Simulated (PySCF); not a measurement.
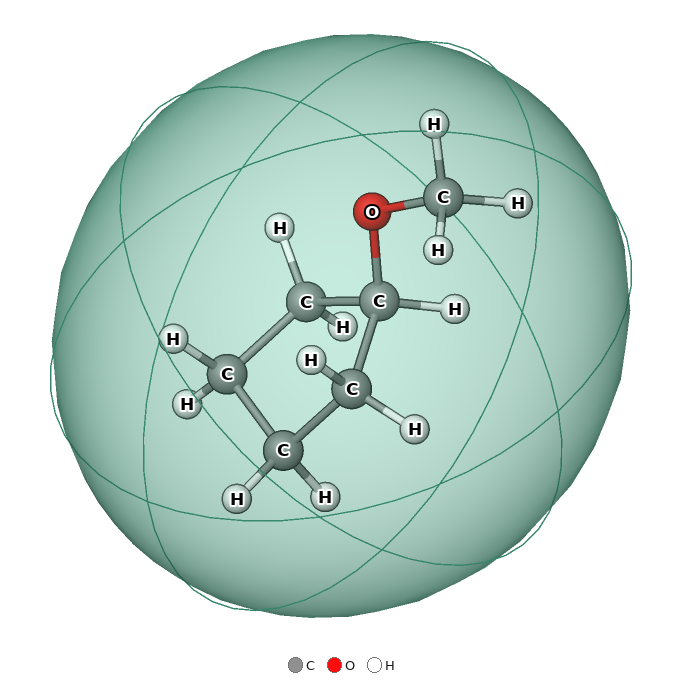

The ellipsoid shows the static dipole polarisability: its half-axes are proportional to the principal values. The geometry was computed by an optimisation with PBE0-D3(BJ)/def2-SVP. No frequency run is at hand to confirm it as a minimum. Method: B3LYP/def2-SVPD in acetonitrile (IEF-PCM) (PySCF 2.14.0).

Question. Give the principal values, the mean and the anisotropy.

Answer. Principal values 97.0, 100.5, 108.9 bohr³; mean 102.1 bohr³ (15.14 Å³); anisotropy 10.5 bohr³, so the longest axis is 1.12 times the shortest.

The TDDFT B3LYP/def2-SVPD run behind this (19 atoms in its input) needed 41 s of wall time on one thread of Arm Neoverse V2, with a peak memory of 1.1 GiB. The host was shared with other jobs.
